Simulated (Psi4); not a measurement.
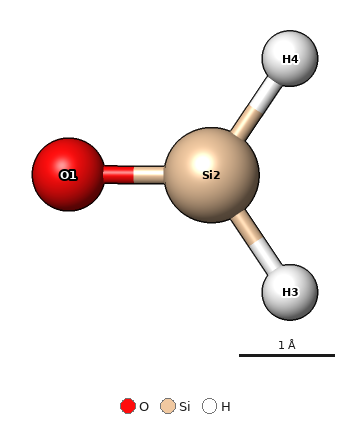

**Figure 1.** The structure as given in the input (ball-and-stick view, seen on its broad side; atoms are numbered from 1 in the order of the input).

Single-point calculation of SiH2O (charge +1)

The run: single-point calculation of SiH2O, charge +1, multiplicity 2. Method and program: B3LYP/STO-3G, UKS (Psi4 1.11).

The geometry is that of the parent species in another charge or spin state. The geometry comes from this level: PBE0-D4/def2-TZVP.

Log:
```
Psi4 1.11 release

   => Loading Basis Set <=

    Name: STO-3G
    Role: ORBITAL
    Keyword: BASIS

         ---------------------------------------------------------
                                   SCF
                              UKS Reference
                        1 Threads,   1525 MiB Core
         ---------------------------------------------------------

  ==> Geometry <==

    Molecular point group: c1
    Full point group: C1

    Geometry (in Angstrom), charge = 1, multiplicity = 2:

       Center              X                  Y                   Z               Mass
    ------------   -----------------  -----------------  -----------------  -----------------
         O           -0.186977383068     0.272995298224     0.970132706852    15.994914619570
         SI           0.089522616932    -0.130704701776    -0.464467293148    27.976926534650
         H            0.536122616932    -1.486504701776    -0.875567293148     1.007825032230
         H           -0.053777383068     0.782195298224    -1.627667293148     1.007825032230

  Running in c1 symmetry.

  Rotational constants: A =      5.51980  B =      0.62280  C =      0.55966 [cm^-1]
  Rotational constants: A = 165479.36409  B =  18671.12836  C =  16778.05151 [MHz]
  Nuclear repulsion =   52.484789994440831

  Charge       = 1
  Multiplicity = 2
  Electrons    = 23
  Nalpha       = 12
  Nbeta        = 11

  ==> Algorithm <==

  SCF Algorithm Type is PK.
  DIIS enabled.
  MOM disabled.
  Fractional occupation disabled.
  Guess Type is SAD.
  Energy threshold   = 1.00e-06
  Density threshold  = 1.00e-06
  Integral threshold = 1.00e-12

  ==> Primary Basis <==

  Basis Set: STO-3G
    Blend: STO-3G
    Number of shells: 10
    Number of basis functions: 16
    Number of Cartesian functions: 16
    Spherical Harmonics?: true
    Max angular momentum: 1

  ==> DFT Potential <==

   => LibXC <=

    Version 7.1.2

   => Composite Functional: B3LYP <=

    B3LYP Hyb-GGA Exchange-Correlation Functional

    Deriv               =              1
    GGA                 =           TRUE
    Meta                =          FALSE

    Exchange Hybrid     =           TRUE
    MP2 Hybrid          =          FALSE

   => Exchange Functionals <=

    0.0800   Slater exchange
    0.7200         Becke 88

   => Exact (HF) Exchange <=

    0.2000               HF

   => Correlation Functionals <=

    0.1900   Vosko, Wilk & Nusair (VWN5_RPA)
    0.8100   Lee, Yang & Parr

   => LibXC Density Thresholds  <==

    XC_HYB_GGA_XC_B3LYP:  1.00E-15

   => Molecular Quadrature <=

    Radial Scheme          =       TREUTLER
    Pruning Scheme         =           NONE
    Nuclear Scheme         =       TREUTLER

    Blocking Scheme        =         OCTREE
    BS radius alpha        =              1
    Pruning alpha          =              1
    Radial Points          =             99
    Spherical Points       =            590
    Total Points           =         219429
    Total Blocks           =           1682
    Max Points             =            256
    Max Functions          =             16
    Weights Tolerance      =       1.00E-15

  ==> Integral Setup <==

  Using in-core PK algorithm.
   Calculation information:
      Number of atoms:                   4
      Number of AO shells:              10
      Number of primitives:             30
      Number of atomic orbitals:        16
      Number of basis functions:        16

      Integral cutoff                 1.00e-12
      Number of threads:                 1

  Performing in-core PK
  Using 18632 doubles for integral storage.
  We computed 1485 shell quartets total.
  Whereas there are 1540 unique shell quartets.

  ==> DiskJK: Disk-Based J/K Matrices <==

    J tasked:                  Yes
    K tasked:                  Yes
    wK tasked:                  No
    Memory [MiB]:             1053
    Schwarz Cutoff:          1E-12

  Cached 100.0% of DFT collocation blocks in 0.088 [GiB].

  Minimum eigenvalue in the overlap matrix is 3.2165388206E-01.
  Reciprocal condition number of the overlap matrix is 1.7821813615E-01.
    Using symmetric orthogonalization.

  ==> Pre-Iterations <==

  SCF Guess: Superposition of Atomic Densities via on-the-fly atomic UHF (no occupation information).

   -------------------------
    Irrep   Nso     Nmo
   -------------------------
     A         16      16
   -------------------------
    Total      16      16
   -------------------------

  ==> Iterations <==

                        Total Energy        Delta E     RMS |[F,P]|

   @UKS iter SAD:  -360.48481517746308   -3.60485e+02   0.00000e+00
   @UKS iter   1:  -361.09231009461257   -6.07495e-01   1.89250e-02 DIIS/ADIIS
   @UKS iter   2:  -360.81835988940804    2.73950e-01   4.61131e-02 DIIS/ADIIS
   @UKS iter   3:  -361.17039081041588   -3.52031e-01   4.05965e-03 DIIS/ADIIS
   @UKS iter   4:  -361.17380980284133   -3.41899e-03   1.64978e-03 DIIS/ADIIS
   @UKS iter   5:  -361.17446938727232   -6.59584e-04   1.58031e-04 DIIS/ADIIS
   @UKS iter   6:  -361.17449492397708   -2.55367e-05   4.77088e-05 DIIS
   @UKS iter   7:  -361.17449777071346   -2.84674e-06   1.67035e-05 DIIS
   @UKS iter   8:  -361.17449788890406   -1.18191e-07   3.08608e-06 DIIS
   @UKS iter   9:  -361.17449789956436   -1.06603e-08   7.90447e-07 DIIS
  Energy and wave function converged.

  ==> Post-Iterations <==

   Electrons on quadrature grid:
      Nalpha   =   12.0000001241 ; deviation = 1.241e-07
      Nbeta    =   11.0000001066 ; deviation = 1.066e-07
      Ntotal   =   23.0000002307 ; deviation = 2.307e-07

   @Spin Contamination Metric:   1.000907702E-02
   @S^2 Expected:                7.500000000E-01
   @S^2 Observed:                7.600090770E-01
   @S   Expected:                5.000000000E-01
   @S   Observed:                5.000000000E-01

    Orbital Energies [Eh]
    ---------------------

    Alpha Occupied:

       1A    -65.771025     2A    -19.312650     3A     -5.495201
       4A     -3.797569     5A     -3.795806     6A     -3.792424
       7A     -1.319503     8A     -0.781283     9A     -0.692214
      10A     -0.635057    11A     -0.609466    12A     -0.587093

    Alpha Virtual:

      13A     -0.266121    14A     -0.144659    15A      0.042890
      16A      0.088115

    Beta Occupied:

       1A    -65.772003     2A    -19.296510     3A     -5.496697
       4A     -3.798842     5A     -3.797908     6A     -3.794240
       7A     -1.250728     8A     -0.770871     9A     -0.630714
      10A     -0.605412    11A     -0.578498

    Beta Virtual:

      12A     -0.390432    13A     -0.264521    14A     -0.127246
      15A      0.064996    16A      0.098287

    Final Occupation by Irrep:
              A
    DOCC [    11 ]
    SOCC [     1 ]
    NA   [    12 ]
    NB   [    11 ]

  @UKS Final Energy:  -361.17449789956436

   => Energetics <=

    Nuclear Repulsion Energy =             52.4847899944408312
    One-Electron Energy =                -597.7485364431818198
    Two-Electron Energy =                 208.1675113391796401
    DFT Exchange-Correlation Energy =     -24.0782627900029418
    Empirical Dispersion Energy =           0.0000000000000000
    VV10 Nonlocal Energy =                  0.0000000000000000
    Total Energy =                       -361.1744978995643010

  UHF NO Occupations:
  HONO-2 :   10  A 1.9989196
  HONO-1 :   11  A 1.9967570
  HONO-0 :   12  A 1.0000000
  LUNO+0 :   13  A 0.0032430
  LUNO+1 :   14  A 0.0010804
  LUNO+2 :   15  A 0.0004095
  LUNO+3 :   16  A 0.0002776

Computation Completed

Properties will be evaluated at   0.000000,   0.000000,   0.000000 [a0]

Properties computed using the SCF density matrix

 Multipole Moments:

 ------------------------------------------------------------------------------------
     Multipole            Electronic (a.u.)      Nuclear  (a.u.)        Total (a.u.)
 ------------------------------------------------------------------------------------

 L = 1.  Multiply by 2.5417464519 to convert [e a0] to [Debye]
 Dipole X            :         -0.2684081            0.4532372            0.1848292
 Dipole Y            :          0.3919774           -0.6618064           -0.2698290
 Dipole Z            :          1.3932082           -2.3521705           -0.9589624
 Magnitude           :                                                    1.0132020

 ------------------------------------------------------------------------------------

	total time  =          4 seconds =       0.07 minutes

    Psi4 run time: 0:00:04.66
```

This output came from the following input.

Input (input.in):
```
memory 1600 mb

molecule {
  1 2
  O     -0.283200     0.413500     1.469500
  Si    -0.006700     0.009800     0.034900
  H      0.439900    -1.346000    -0.376200
  H     -0.150000     0.922700    -1.128300
  symmetry c1
}

set basis STO-3G
set reference uks
set puream true
set scf_type pk
set dft_radial_points 99
set dft_spherical_points 590
set maxiter 100

energy('b3lyp')
```

Launch command:
```bash
psi4 input.in input.out -n 1
```

Summary:

| quantity | value |
| --- | --- |
| outcome | converged |
| total energy | −361.174498 hartree |
| basis functions | 16 |
| ⟨S²⟩ | 0.760 |
| hardware | 1 thread of Intel Xeon @ 2.60GHz (Ice Lake), 24 GiB of memory available, shared host |
| wall time | 5.7 s |
| peak memory | 0.3 GiB |
